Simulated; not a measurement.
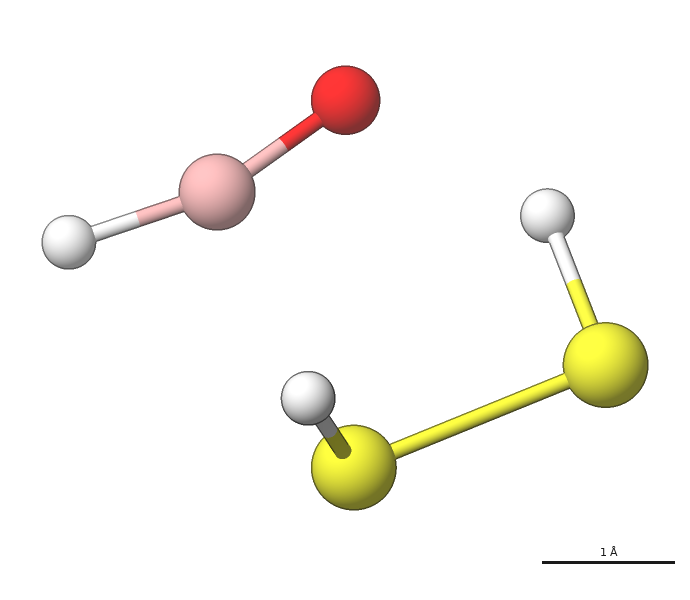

Rendered structure (ball-and-stick style). Colours: sulfur yellow, boron pink, oxygen red, hydrogen white.

The computed structure is the end point of a PBE-D4/def2-SVP optimisation. No frequency run is at hand to confirm it as a minimum.

> Which formula does it have?

BH₃OS₂, 7 atoms: 1 boron, 3 hydrogen, 1 oxygen and 2 sulfur. Judged by distances it falls into 2 fragments: H2S2, BHO.

> How many sets of symmetry-equivalent atoms are there?

7: 1 S, 1 B, 1 O, 1 S, 1 H, 1 H, 1 H.

> Count the bonded pairs by element.

2 S–H, 1 B–O, 1 S–S, 1 B–H. Sticks follow a distance rule.

> What is the point group of this geometry?

C1.

Timing: the calculation behind this (7 atoms in its input) took 40 s of wall time on 2 threads of Arm Neoverse V2. The host was shared with other jobs. The program was a development build.
